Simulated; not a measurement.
AlPN$_{3}$H$_{9}$: several calculations on one system

### Relaxation

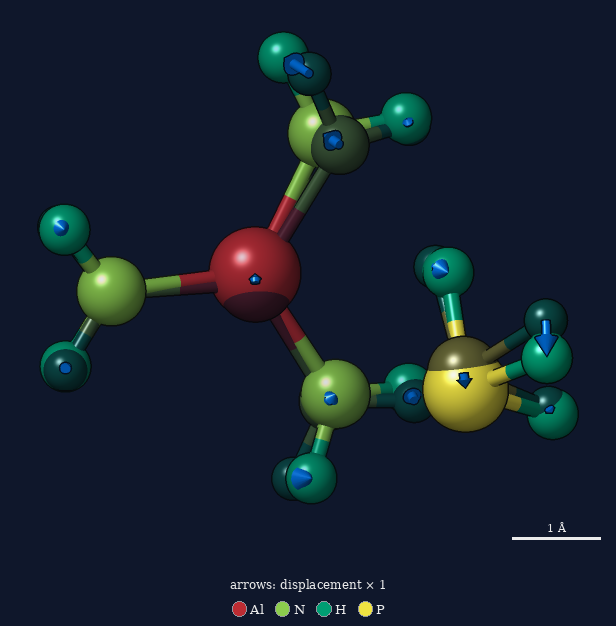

This is a relaxation of AlPN3H9. The starting structure is drawn faded, the final one solid; blue arrows show the displacements, at their true length. The two geometries are superimposed by the best rigid fit.

A ball-and-stick model, seen at a tilt.

The run was meant to prepare an end point of a later path (reaction) calculation, from a guessed geometry; whether the relaxed structure still is that end point isn't judged here.

Method: RKS BHLYP-D4/def2-SVP.

Input
```yaml
crystal:
  periodic: [false, false, false]
  atoms:
    - { symbol: Al, position_ang: [0.135612, -0.203893, -0.014452] }
    - { symbol: "N", position_ang: [0.101858, -0.476354, 1.827486] }
    - { symbol: H, position_ang: [-0.699893, -0.850894, 2.30684] }
    - { symbol: H, position_ang: [0.920632, -0.549891, 2.407028] }
    - { symbol: "N", position_ang: [1.669129, -0.149744, -0.881578] }
    - { symbol: H, position_ang: [2.574295, -0.379861, -0.508115] }
    - { symbol: H, position_ang: [1.774701, 0.20136, -1.819682] }
    - { symbol: "N", position_ang: [-1.416862, 0.00522, -0.82644] }
    - { symbol: H, position_ang: [-2.296186, 0.090349, -0.34402] }
    - { symbol: H, position_ang: [-1.564819, 0.100207, -1.816479] }
    - { symbol: P, position_ang: [-1.023029, 2.891741, 1.082662] }
    - { symbol: H, position_ang: [-2.396343, 2.558422, 1.052878] }
    - { symbol: H, position_ang: [-1.112582, 3.611552, 2.29993] }
    - { symbol: H, position_ang: [-0.625513, 1.668585, 1.689341] }
basis:
  gaussian: { orbitals: def2-SVP }
hamiltonian:
  xc: { name: BHLYP }
  dispersion: d4
relax:
  f_tol: 0.03
  max_steps: 50
```

Run as
```bash
dft run input.yaml --threads 4 --pin off --max-ram 5120MiB --backend cpu --events-out ev --progress --plain --runs-dir out
```

> Which element moves most?

Hydrogen: up to 0.60 Å, against 0.35 Å for nitrogen.

> What happened in the run?

The largest move after the best rigid fit is that of H4, 0.60 Å. By element the largest moves are H 0.60 Å, N 0.35 Å, P 0.19 Å, Al 0.13 Å. Among the contacts that change: Al1–P11 3.483 → 3.623 Å, Al1–N2 1.862 → 1.771 Å, Al1–N5 1.763 → 1.767 Å. The energy falls by 0.159 eV in 13 accepted moves (15 points after the start). Largest force component: 1.7 eV/Å at the start, 0.006 eV/Å at the end. The line search rejected the trial steps at points 7, 12 of the run, counted from 0. The forces were under the threshold at step 6 (counted from 0), but the run went on from there.

Limits of the set-up: the start holds two separate molecules, 2.3 Å apart at their closest, whose relative position is a soft coordinate.

### Relaxation

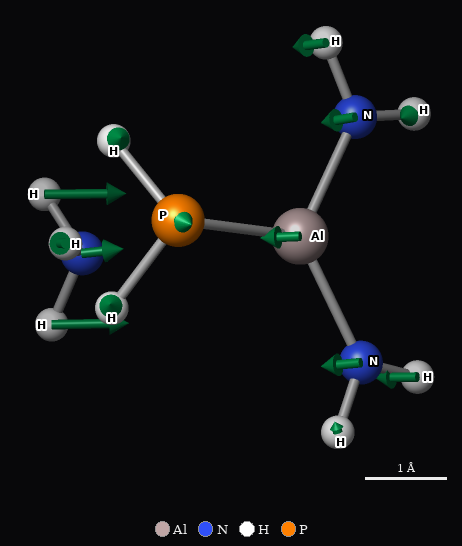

This is a relaxation of AlPN3H9. The starting structure is drawn; green arrows show the displacements, at their true length. The two geometries are superimposed by the best rigid fit.

A ball-and-stick model, seen face on.

The run was meant to prepare an end point of a later path (reaction) calculation, from a guessed geometry; whether the relaxed structure still is that end point isn't judged here.

The calculation used an electronic-structure code, RKS BHLYP-D4/def2-SVP. (no spin polarisation; force threshold 0.03 eV/Å; at most 50 steps)

Describe the change and its energy.

Answer. After 15 accepted moves (16 points after the start) the energy has fallen by 86.9 kJ/mol. Largest force component: 1.1 eV/Å at the start, 0.017 eV/Å at the end. The line search rejected the trial step at point 6 of the run, counted from 0. An H atom moves most after the best rigid fit: 1.02 Å. Largest moves by element: H 1.02 Å, N 0.56 Å, Al 0.54 Å, P 0.34 Å. Some distances before and after: Al–N 3.105 → 2.056 Å, Al–P 2.298 → 2.371 Å, Al–N 1.770 → 1.807 Å, H–N 1.032 → 1.012 Å. New bonds form, among them: Al–N (3.11 → 2.06 Å). Bond angles that change, for instance: N–Al–P 119.1° → 113.2°, Al–N–H 125.2° → 119.5°, N–Al–N 120.9° → 116.1°. Cost: 32 s on 4 threads of Arm Neoverse V2, with other jobs on the host, peak memory 0.3 GiB.

### Path

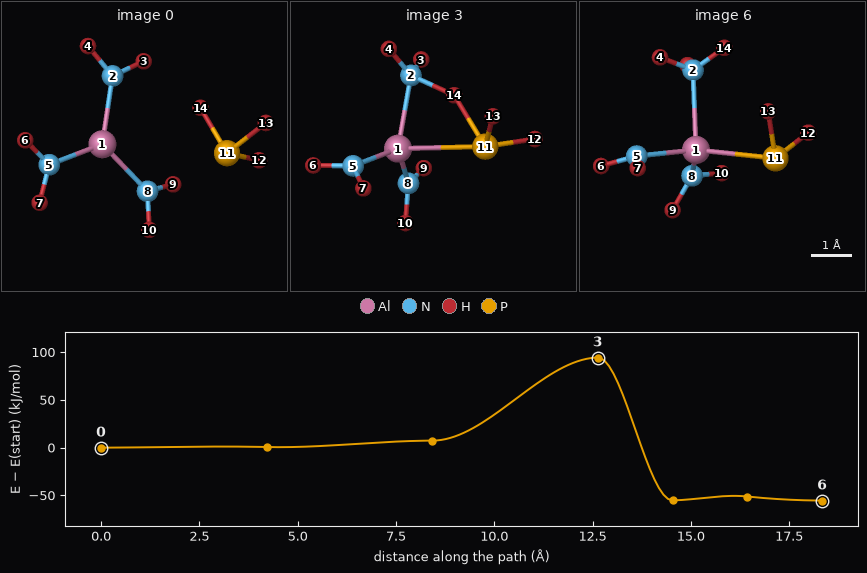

A search for the minimum-energy path of AlPN$_{3}$H$_{9}$, made up at the start of AlN₃H₆ and PH3 by the nudged elastic band. Images are numbered from 0 (start) to 6 (end). The picture is a ball-and-stick view, seen face on.

All numbers below come from an electronic-structure code, RKS BHLYP-D4/def2-SVP. Run with 5 movable images; climbing image; force threshold 0.03 eV/Å; iteration limit 60; starting path through a guess of the saddle point.

### What happens along the path, and what is the barrier?

Forward barrier 94.5 kJ/mol, backward barrier 149.9 kJ/mol, with image 3 at the top; the reaction energy is −55.4 kJ/mol. The path has more than one stage, and so few images may leave a stage unresolved. Breaking: P11–H14 (1.42 → 1.72 at the top → 3.37 Å). Forming: Al1–P11 (3.62 → 2.58 at the top → 2.37 Å), N2–H14 (2.87 → 1.42 at the top → 1.01 Å). The band converged in 41 iterations. The largest component of the band force went from 20 to 0.03 eV/Å. The climbing image converged on the top of the path. Its vibrational analysis gives one imaginary mode (1363i cm⁻¹), as a transition state must have.

Limits of the set-up: the start holds two separate molecules, 2.8 Å apart at their closest, whose relative position is a soft coordinate.

The run took 5.9 min on 4 threads of Arm Neoverse V2, on a shared host, peak memory 0.32 GiB.
